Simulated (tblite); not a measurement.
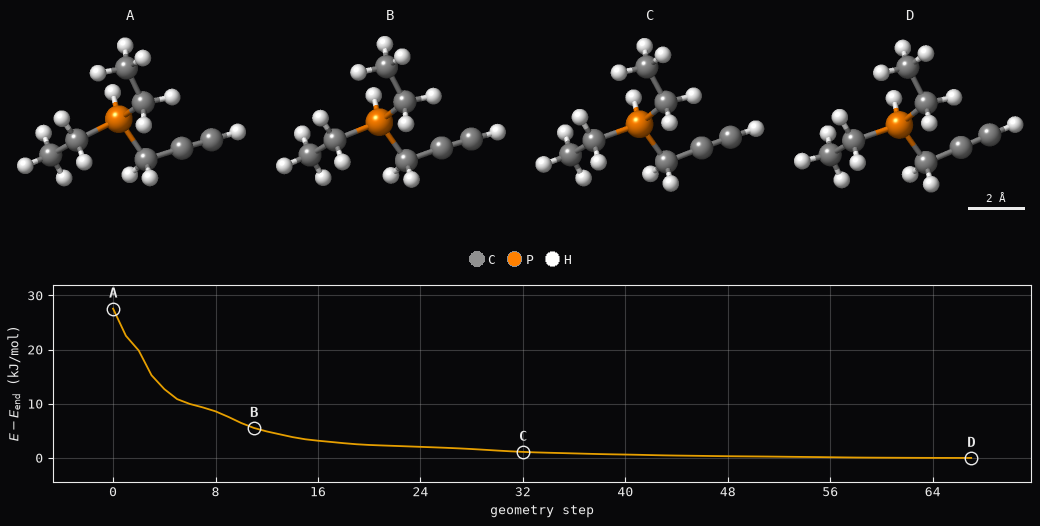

Frames of a relaxation of C₇H₁₄P (charge +1), marked on the history of the run. The picture is a ball-and-stick view, seen from a free direction.

Level of theory: tblite, GFN2-xTB geometry optimisation, gas phase. 

Describe the path.

The atom that moves furthest after the best rigid fit is an H atom (0.31 Å). Largest moves by element: H 0.31 Å, P 0.28 Å, C 0.21 Å. Some distances before and after: H–P 1.402 → 1.381 Å, C–C 1.509 → 1.528 Å, C–P 1.805 → 1.816 Å, C–C 1.208 → 1.197 Å. Among the angles between lasting bonds that change: C–P–C 103.7° → 113.1°, C–P–C 103.0° → 111.8°, C–P–H 114.8° → 106.7°. After 67 geometry steps the energy has fallen by 27.6 kJ/mol. From step 0 to 11: an H atom moves most (0.16 Å), energy −22.0 kJ/mol. From step 11 to 32: an H atom moves most (0.17 Å), energy −4.42 kJ/mol. From step 32 to 67: an H atom moves most (0.18 Å), energy −1.12 kJ/mol.

| step | E − E(0), kJ/mol |
| --- | --- |
| 0 | 0.00 |
| 1 | -5.02 |
| 2 | -7.73 |
| 3 | -12.30 |
| 4 | -14.86 |
| 5 | -16.71 |
| 6 | -17.61 |
| 7 | -18.23 |
| 8 | -18.97 |
| 9 | -19.99 |
| 10 | -21.11 |
| 13 | -23.20 |
| 16 | -24.39 |
| 19 | -25.04 |
| 22 | -25.35 |
| 25 | -25.61 |
| 28 | -25.93 |
| 31 | -26.34 |
| 34 | -26.61 |
| 37 | -26.80 |
| 40 | -26.94 |
| 43 | -27.09 |
| 46 | -27.19 |
| 49 | -27.27 |
| 52 | -27.34 |
| 55 | -27.41 |
| 58 | -27.49 |
| 61 | -27.54 |
| 64 | -27.56 |
| 67 | -27.57 |
